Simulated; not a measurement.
Input file:

```
crystal:
  periodic: [false, false, false]
  atoms:
    - { symbol: C, position_ang: [-0.2776, -2.4709, 0.677] }
    - { symbol: "N", position_ang: [-0.4535, -1.261, 1.1827] }
    - { symbol: Si, position_ang: [0.6661, 0.054, 0.8089] }
    - { symbol: C, position_ang: [0.7183, 0.4731, -1.0049] }
    - { symbol: Al, position_ang: [-0.3237, 1.9533, -0.211] }
    - { symbol: O, position_ang: [-1.2944, 3.5339, -0.2249] }
    - { symbol: H, position_ang: [0.5146, -2.6568, -0.0123] }
    - { symbol: H, position_ang: [-1.0075, -3.1822, 0.9017] }
    - { symbol: H, position_ang: [2.1034, -0.2272, 1.2004] }
    - { symbol: H, position_ang: [1.6329, 0.7333, -1.4076] }
    - { symbol: H, position_ang: [0.0141, -0.2347, -1.5801] }
    - { symbol: H, position_ang: [-2.2156, 3.23, -0.2959] }
basis:
  gaussian:
    orbitals: "6-31G*"
hamiltonian:
  xc: pbe0
  dispersion: d3bj
output:
  orbitals: {}
```

Launched as:

```sh
python c2h6alnosi.py
```

All numbers below come from SCF PBE0, Gaussian basis.

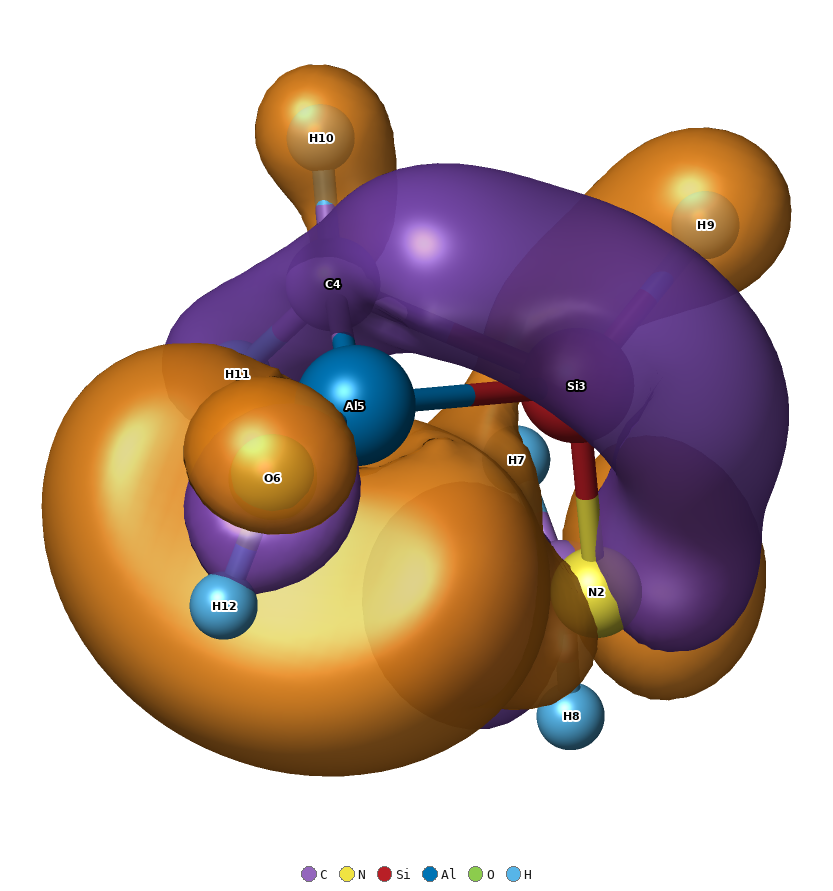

C$_{2}$H$_{6}$AlNOSi (SMILES C=N[SiH]1[CH2][Al]1[OH]). The LUMO at ±0.08 Å⁻³ᐟ² (orange and purple are the two phases), seen at an oblique angle.

Question: Where does this orbital lie, and at what energy?

Answer: It lies mainly on Al5 (about 45 %), Si3 (about 15 %), C1 (about 10 %), N2 (about 5 %) and O6 (about 5 %). Its energy is −1.83 eV.

Cost: the run behind this (12 atoms in its input) took 5.6 s of wall time on one thread of Arm Neoverse V1. The host was shared, and the program was a development build.
